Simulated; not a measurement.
```cif
data_structure
_symmetry_space_group_name_H-M 'P 1'
_symmetry_Int_Tables_number 1
_cell_length_a 2.8154
_cell_length_b 2.8154
_cell_length_c 8.4679
_cell_angle_alpha 90.000
_cell_angle_beta 90.000
_cell_angle_gamma 90.000
_cell_volume 67.12
loop_
_atom_site_label
_atom_site_type_symbol
_atom_site_fract_x
_atom_site_fract_y
_atom_site_fract_z
_atom_site_occupancy
Fe1 Fe 0.00000 0.00000 0.83437 1
Fe2 Fe 0.50000 0.50000 0.00000 1
Fe3 Fe 0.00000 0.00000 0.16563 1
Fe4 Fe 0.50000 0.50000 0.33396 1
Fe5 Fe 0.50000 0.50000 0.66604 1
Co1 Co 0.00000 0.00000 0.50000 1
```

Space group P4/mmm; a structure generated by program, which may or may not match a known phase; changed on purpose from its base cell (volume × 0.97, shape and atoms relaxed); computed pressure about 6 GPa in this cell; spin-polarised.

Method: DFT PBE, scalar-relativistic, plane waves, PAW.

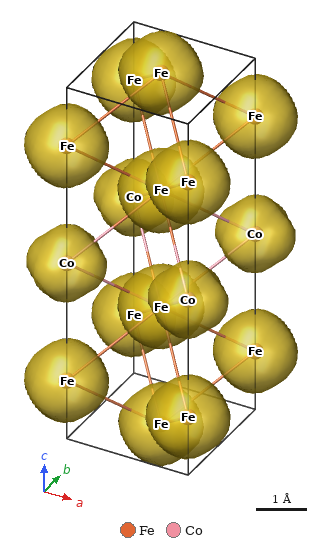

Fe₅Co. Isosurface of the spin density at +0.15 e/Å³ (yellow), seen at an oblique angle. Sticks mark near contacts.

Question: Describe the spin distribution.

Answer: The largest spin moments sit on Fe: +2.6 μB (×2) and +2.3 μB (×3); Co: +1.8 μB in one cell of 6 atoms: parallel main moments (a ferromagnetic arrangement) in this solution. The cell of the calculation (6 atoms) carries 13.5 μB of net spin moment.

Run time: the PBE fixed-volume relaxation behind this (6 atoms in its input) took 72 s (wall time) on 4 threads of Intel Xeon 6975P-C (Granite Rapids), with a peak memory of 1.3 GiB. Launch command: `dft run input.yaml --threads 4 --pin off --max-ram 8192MiB --backend cpu --events-out ev --progress --plain --runs-dir out`. The host was shared with other jobs. The program was a development build.
